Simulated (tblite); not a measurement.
# Geometry relaxation of C5H10OSSi2 (part 1 of 2)

The run: geometry relaxation of C5H10OSSi2, SMILES [SiH3]O[SiH2]Cc1cccs1. Method and program: GFN2-xTB geometry optimisation, gas phase (tblite 0.8.0).

It belongs to a series of runs on one base structure; here: Si replaced by C.

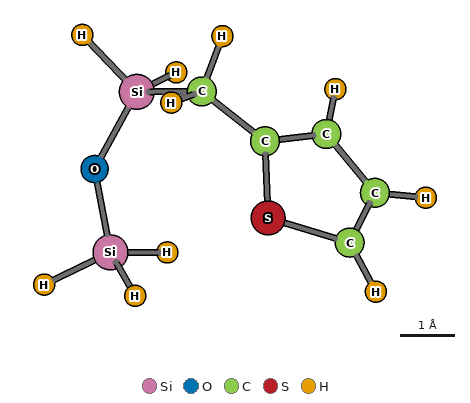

**Figure 1.** The input geometry (ball-and-stick view, seen at a tilt). Bond lengths as drawn: C–C 1.39 to 1.50 Å, C–H 1.08 to 1.11 Å, C–S 1.71 Å, C–Si 1.87 Å, H–Si 1.47 to 1.49 Å and O–Si 1.64 to 1.65 Å.

The input:
```
{"job": {"kind": "relax", "xc": "GFN2-xTB", "basis": "xTB"}, "charge": 0, "multiplicity": 1}
Si     2.534600     1.189100    -0.931100
O      2.454400    -0.414400    -0.573900
Si     1.384100    -1.673100    -0.569900
C     -0.007400    -1.535700     0.678400
C     -0.955100    -0.390000     0.517500
C     -1.964200    -0.237900    -0.429600
C     -2.656300     0.999300    -0.284800
C     -2.167900     1.744700     0.775600
S     -0.887900     0.947700     1.581600
H      2.062400     1.989600     0.234400
H      1.674000     1.474700    -2.114400
H      3.924000     1.561300    -1.237800
H      0.796300    -1.793800    -1.927800
H      2.131600    -2.924700    -0.323700
H      0.437700    -1.511600     1.690100
H     -0.594000    -2.469900     0.655700
H     -2.183300    -0.971300    -1.185500
H     -3.476000     1.314000    -0.913400
H     -2.516800     2.711200     1.116500
```

The first line tells a small driver script what to run in tblite; the rest is the geometry in Å.

Hardware: 1 CPU thread, shared host.

Run as:
```bash
OMP_NUM_THREADS=1 python <driver script> task.json out
```

The program's output:
```
step      E/eV     max force
  0    -725.47832    1.320
  1    -725.56802    0.514
  2    -725.59392    0.403
  3    -725.61169    0.303
  4    -725.62910    0.301
  5    -725.64275    0.295
  6    -725.65802    0.285
  7    -725.67036    0.280
  8    -725.67906    0.217
  9    -725.68412    0.181
 10    -725.68781    0.165
 11    -725.69149    0.172
 12    -725.69548    0.149
 13    -725.69891    0.132
 14    -725.70112    0.110
 15    -725.70244    0.079
 16    -725.70361    0.078
 17    -725.70504    0.120
 18    -725.70686    0.133
 19    -725.70891    0.131
 20    -725.71095    0.104
 21    -725.71294    0.096
 22    -725.71496    0.097
 23    -725.71689    0.101
 24    -725.71851    0.095
 25    -725.71990    0.107
 26    -725.72138    0.120
 27    -725.72314    0.113
 28    -725.72502    0.141
 29    -725.72654    0.111
 30    -725.72754    0.072
 31    -725.72833    0.070
 32    -725.72916    0.072
 33    -725.73002    0.092
 34    -725.73079    0.069
 35    -725.73141    0.068
 36    -725.73200    0.059
 37    -725.73263    0.067
 38    -725.73324    0.053
 39    -725.73374    0.047
 40    -725.73412    0.039
 41    -725.73444    0.037
 42    -725.73468    0.036
 43    -725.73487    0.029
 44    -725.73501    0.026
 45    -725.73514    0.031
 46    -725.73526    0.030
 47    -725.73537    0.023
 48    -725.73547    0.025
 49    -725.73556    0.025
 50    -725.73564    0.019
 51    -725.73570    0.017
 52    -725.73575    0.018
 53    -725.73580    0.021
 54    -725.73587    0.019
 55    -725.73595    0.020
 56    -725.73604    0.020
 57    -725.73616    0.026
 58    -725.73631    0.034
 59    -725.73650    0.037
 60    -725.73670    0.031
 61    -725.73691    0.033
 62    -725.73717    0.049
 63    -725.73757    0.067
 64    -725.73809    0.070
 65    -725.73856    0.050
 66    -725.73886    0.042
 67    -725.73906    0.036
 68    -725.73929    0.035
 69    -725.73955    0.036
 70    -725.73975    0.028
 71    -725.73987    0.025
 72    -725.73997    0.021
 73    -725.74008    0.028
 74    -725.74025    0.030
 75    -725.74044    0.040
 76    -725.74065    0.048
 77    -725.74088    0.043
 78    -725.74114    0.034
 79    -725.74137    0.031
 80    -725.74155    0.030
 81    -725.74169    0.031
 82    -725.74187    0.032
 83    -725.74209    0.039
 84    -725.74230    0.033
 85    -725.74246    0.031
 86    -725.74261    0.034
 87    -725.74285    0.045
 88    -725.74333    0.078
 89    -725.74410    0.101
 90    -725.74515    0.110
 91    -725.74597    0.094
 92    -725.74692    0.055
 93    -725.74745    0.054
 94    -725.74852    0.067
 95    -725.74930    0.070
 96    -725.75098    0.080
 97    -725.75253    0.085
 98    -725.75345    0.059
 99    -725.75058    0.291
100    -725.75460    0.067
101    -725.75508    0.040
102    -725.75570    0.030
103    -725.75621    0.036
104    -725.75637    0.037
105    -725.75670    0.031
106    -725.75699    0.027
107    -725.75716    0.021
108    -725.75724    0.016
109    -725.75730    0.016
110    -725.75735    0.013
111    -725.75739    0.012
112    -725.75742    0.012
113    -725.75746    0.016
114    -725.75752    0.019
115    -725.75759    0.020
116    -725.75764    0.023
117    -725.75768    0.020
118    -725.75771    0.011
119    -725.75773    0.012
120    -725.75776    0.012
121    -725.75778    0.015
122    -725.75781    0.018
123    -725.75786    0.017
124    -725.75794    0.018
125    -725.75809    0.033
126    -725.75827    0.041
127    -725.75845    0.038
128    -725.75862    0.037
129    -725.75880    0.029
130    -725.75900    0.032
131    -725.75914    0.031
132    -725.75923    0.024
133    -725.75930    0.020
134    -725.75937    0.017
135    -725.75946    0.026
136    -725.75953    0.026
137    -725.75959    0.025
138    -725.75965    0.020
139    -725.75972    0.020
140    -725.75980    0.018
141    -725.75986    0.014
142    -725.75989    0.011
143    -725.75991    0.007
```

Trajectory as extended XYZ (Å, eV, eV/Å), 12 of the 144 frames kept, from step=0 to step=143:
```
19
Properties=species:S:1:pos:R:3:forces:R:3 step=0 energy=-725.47832
Si    2.5346    1.1891   -0.9311   -0.2880   0.3510  -0.0030
O     2.4544   -0.4144   -0.5739   -0.6070  -0.1240  -0.0520
Si    1.3841   -1.6731   -0.5699    0.7810  -0.0350  -1.0630
C    -0.0074   -1.5357    0.6784   -0.6820  -0.1150   0.9760
C    -0.9551   -0.3900    0.5175   -0.6430  -0.4470  -1.0570
C    -1.9642   -0.2379   -0.4296    0.6720   0.5390   0.9120
C    -2.6563    0.9993   -0.2848    0.6880   0.0420   0.8750
C    -2.1679    1.7447    0.7756   -0.7850  -0.2820  -0.9960
S    -0.8879    0.9477    1.5816    0.1250   0.3210   0.2230
H     2.0624    1.9896    0.2344    0.1030  -0.3900  -0.3090
H     1.6740    1.4747   -2.1144    0.2320  -0.1710   0.3850
H     3.9240    1.5613   -1.2378   -0.1370  -0.3430   0.0880
H     0.7963   -1.7938   -1.9278    0.1130   0.1770   0.2620
H     2.1316   -2.9247   -0.3237    0.0640   0.4240   0.1070
H     0.4377   -1.5116    1.6901   -0.2060   0.1650  -0.2890
H    -0.5940   -2.4699    0.6557    0.1960   0.2240  -0.1370
H    -2.1833   -0.9713   -1.1855    0.0370   0.0480   0.0590
H    -3.4760    1.3140   -0.9134    0.1720  -0.0460   0.1150
H    -2.5168    2.7112    1.1165    0.1620  -0.3380  -0.0990
19
Properties=species:S:1:pos:R:3:forces:R:3 step=13 energy=-725.69891
Si    2.4868    1.2116   -0.9290    0.0420  -0.0020  -0.0030
O     2.3200   -0.3724   -0.5935   -0.0570   0.0030  -0.0230
Si    1.3596   -1.6732   -0.6314   -0.0300   0.0160   0.0830
C    -0.0227   -1.5456    0.6923    0.0080  -0.0640  -0.0080
C    -0.9420   -0.3956    0.5055    0.0560  -0.0420   0.0710
C    -1.9296   -0.2282   -0.4165    0.1100  -0.0480   0.0540
C    -2.6277    0.9910   -0.2701    0.0000  -0.0340  -0.0270
C    -2.1655    1.7435    0.7573   -0.0120  -0.0180  -0.0360
S    -0.8586    0.9727    1.5673    0.0720   0.0180   0.0710
H     2.0431    1.9320    0.2600   -0.0050   0.0470  -0.0250
H     1.6640    1.4886   -2.1073    0.0200   0.0800   0.0410
H     3.9156    1.3634   -1.1973   -0.0450  -0.0110   0.0100
H     0.7713   -1.7529   -1.9676   -0.0230  -0.0500   0.0150
H     2.2526   -2.7715   -0.2820    0.0240  -0.0220  -0.0300
H     0.4289   -1.4934    1.6869   -0.0270   0.0280  -0.0970
H    -0.5991   -2.4724    0.6534   -0.0170   0.0050   0.0110
H    -2.1505   -0.9656   -1.1668   -0.0410   0.0040  -0.0370
H    -3.4434    1.2806   -0.9031   -0.0900   0.0600  -0.0660
H    -2.5126    2.6969    1.0997    0.0160   0.0290  -0.0050
19
Properties=species:S:1:pos:R:3:forces:R:3 step=26 energy=-725.72138
Si    2.4685    1.2495   -0.9166   -0.0160   0.0070  -0.0070
O     2.1735   -0.3224   -0.6293   -0.0030   0.0110  -0.0410
Si    1.3312   -1.7006   -0.6354   -0.0410   0.0320   0.0240
C    -0.0294   -1.5826    0.7074   -0.0240   0.0070   0.0120
C    -0.9290   -0.4188    0.5162   -0.0280   0.0500   0.0120
C    -1.9093   -0.2476   -0.4125   -0.0230   0.0350  -0.0020
C    -2.5982    0.9821   -0.2821    0.0090  -0.0100  -0.0220
C    -2.1298    1.7438    0.7374    0.0230  -0.0520  -0.0310
S    -0.8285    0.9640    1.5624   -0.0650   0.0370  -0.0410
H     2.0495    2.0040    0.2589    0.0340  -0.0110   0.0660
H     1.6835    1.6577   -2.0783   -0.0040  -0.0020  -0.0590
H     3.9063    1.2843   -1.1648    0.0010   0.0250   0.0090
H     0.7111   -1.8593   -1.9509    0.0100  -0.0130   0.0050
H     2.3080   -2.7390   -0.3135   -0.0360   0.0300   0.0090
H     0.4334   -1.5159    1.6914    0.0360  -0.0060   0.0260
H    -0.6277   -2.4935    0.6943    0.0070  -0.0720  -0.0190
H    -2.1405   -0.9829   -1.1651    0.0000   0.0230   0.0460
H    -3.4140    1.2752   -0.9219    0.0460   0.0040   0.0240
H    -2.4682    2.7112    1.0601    0.0730  -0.0950  -0.0120
19
Properties=species:S:1:pos:R:3:forces:R:3 step=39 energy=-725.73374
Si    2.4416    1.3001   -0.9174   -0.0010   0.0260   0.0020
O     2.0022   -0.2504   -0.7299    0.0290  -0.0100  -0.0030
Si    1.2835   -1.6909   -0.6432   -0.0290  -0.0040   0.0140
C    -0.0456   -1.6221    0.7325   -0.0110   0.0110   0.0350
C    -0.9440   -0.4576    0.5459    0.0090  -0.0140  -0.0050
C    -1.9071   -0.2790   -0.3989    0.0140   0.0070  -0.0020
C    -2.5562    0.9727   -0.3048   -0.0180   0.0060  -0.0120
C    -2.0738    1.7399    0.7026   -0.0090  -0.0130   0.0080
S    -0.8128    0.9427    1.5618    0.0230  -0.0380   0.0150
H     2.0941    2.0116    0.3105   -0.0170  -0.0190  -0.0100
H     1.7156    1.8047   -2.0818    0.0050   0.0160   0.0190
H     3.8862    1.2559   -1.1311    0.0020   0.0000  -0.0180
H     0.6514   -1.9465   -1.9356    0.0010  -0.0060  -0.0210
H     2.3245   -2.6534   -0.2952    0.0170  -0.0010   0.0030
H     0.4369   -1.5514    1.7073    0.0020  -0.0160   0.0170
H    -0.6294   -2.5446    0.7239    0.0170   0.0240  -0.0160
H    -2.1444   -1.0231   -1.1394   -0.0220   0.0080   0.0230
H    -3.3502    1.2819   -0.9598   -0.0260   0.0160  -0.0300
H    -2.3823    2.7188    1.0106    0.0130   0.0080  -0.0200
19
Properties=species:S:1:pos:R:3:forces:R:3 step=52 energy=-725.73575
Si    2.4411    1.3036   -0.9185    0.0030  -0.0080   0.0020
O     2.0170   -0.2543   -0.7478   -0.0090   0.0030  -0.0010
Si    1.2830   -1.6867   -0.6397    0.0140  -0.0020   0.0010
C    -0.0476   -1.6239    0.7367    0.0090  -0.0040  -0.0010
C    -0.9505   -0.4638    0.5510   -0.0020  -0.0030   0.0020
C    -1.9142   -0.2839   -0.3933    0.0040   0.0080  -0.0010
C    -2.5539    0.9738   -0.3075   -0.0030   0.0000   0.0010
C    -2.0671    1.7404    0.6985    0.0000  -0.0010  -0.0050
S    -0.8146    0.9361    1.5658    0.0030   0.0050  -0.0170
H     2.0832    1.9915    0.3184    0.0010  -0.0010   0.0110
H     1.7124    1.8311   -2.0705   -0.0130  -0.0030   0.0030
H     3.8840    1.2674   -1.1453   -0.0050   0.0060   0.0010
H     0.6517   -1.9508   -1.9311   -0.0050  -0.0010  -0.0080
H     2.3272   -2.6447   -0.2873    0.0060  -0.0070   0.0070
H     0.4291   -1.5609    1.7150    0.0050   0.0000   0.0050
H    -0.6246   -2.5496    0.7156   -0.0080   0.0010  -0.0060
H    -2.1634   -1.0314   -1.1261    0.0000   0.0040   0.0060
H    -3.3408    1.2879   -0.9702   -0.0050   0.0040   0.0040
H    -2.3620    2.7273    0.9943    0.0050  -0.0010  -0.0030
19
Properties=species:S:1:pos:R:3:forces:R:3 step=65 energy=-725.73856
Si    2.4003    1.3130   -0.8910    0.0300   0.0170   0.0100
O     1.9967   -0.2561   -0.7899    0.0050   0.0050   0.0120
Si    1.2981   -1.7009   -0.6353    0.0060  -0.0170   0.0080
C    -0.0474   -1.6348    0.7257   -0.0230   0.0080   0.0150
C    -0.9328   -0.4611    0.5331   -0.0120  -0.0200   0.0250
C    -1.9210   -0.2906   -0.3878   -0.0070  -0.0240   0.0360
C    -2.5432    0.9764   -0.3123    0.0110  -0.0060  -0.0220
C    -2.0163    1.7612    0.6584   -0.0090   0.0010  -0.0260
S    -0.7483    0.9631    1.5073    0.0070  -0.0290  -0.0100
H     2.0895    1.9375    0.3919    0.0010  -0.0020   0.0000
H     1.6246    1.8863   -1.9886   -0.0170  -0.0040   0.0060
H     3.8357    1.3074   -1.1657   -0.0090  -0.0020  -0.0100
H     0.6686   -2.0048   -1.9169   -0.0020  -0.0120  -0.0490
H     2.3585   -2.6305   -0.2547    0.0030   0.0050   0.0050
H     0.4121   -1.5929    1.7137    0.0000   0.0250  -0.0140
H    -0.6390   -2.5510    0.6828    0.0030   0.0140  -0.0010
H    -2.2094   -1.0561   -1.0874    0.0190   0.0200   0.0040
H    -3.3461    1.2837   -0.9581   -0.0150   0.0100  -0.0050
H    -2.2904    2.7598    0.9328    0.0080   0.0120   0.0170
```

Timing: the GFN2-xTB geometry optimisation behind this (19 atoms in its input) needed 1.2 s on one thread of Arm Neoverse V2, with a peak memory of 0.18 GiB. The machine was shared with other jobs.
